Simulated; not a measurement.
CBr3F (SMILES FC(Br)(Br)Br)

Input

```
crystal:
  periodic: [false, false, false]
  atoms:
    - {symbol: F, position_ang: [1.207088, -0.793218, 0.071159]}
    - {symbol: C, position_ang: [0.093649, -0.069168, -0.002688]}
    - {symbol: Br, position_ang: [-0.962864, -0.411704, 1.578692]}
    - {symbol: Br, position_ang: [-0.872938, -0.596932, -1.590590]}
    - {symbol: Br, position_ang: [0.584964, 1.797321, -0.098072]}
basis:
  gaussian: {orbitals: def2-TZVPP}
hamiltonian: {xc: pbe0, dispersion: d4}
output: {orbitals: {seedname: orbitals}}
```

Command:

```sh
dft run in.yaml --threads 4 --pin off --events-out ev --progress --plain --max-ram 10444MiB
```

Geometry: PBE0-D4/def2-TZVP.

The calculation used RKS PBE0-D4/def2-TZVPP.

What can the converged electron density and electron localisation function tell about the bonding?

C–Br (1.93 Å): the density is about 1.1 e/Å³ at the midpoint; the ELF peaks at about 0.90 between the atoms: localised, covalent bonding.

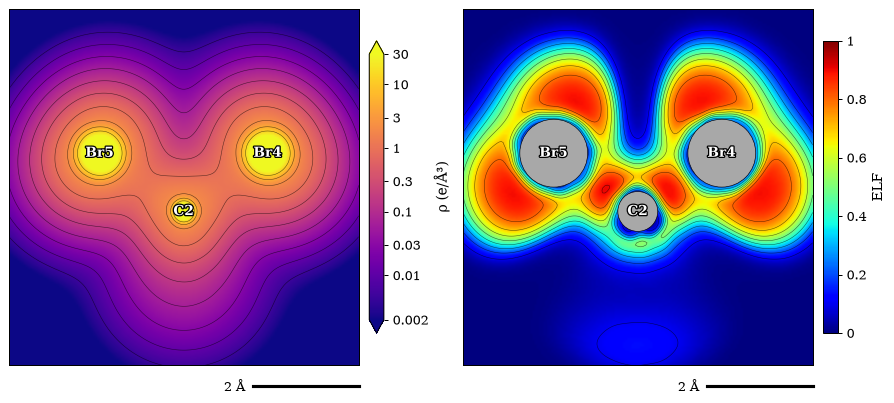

Computed electron density and electron localisation function on the plane of atoms Br4, C2 and Br5, in this order. Grey discs cover the atomic cores in the ELF map. 

A run of the PBE0-D4/def2-TZVPP single point behind this (5 atoms in its input) took 3.7 s on 4 threads of Arm Neoverse V2. The host was shared, and the program was a development build.
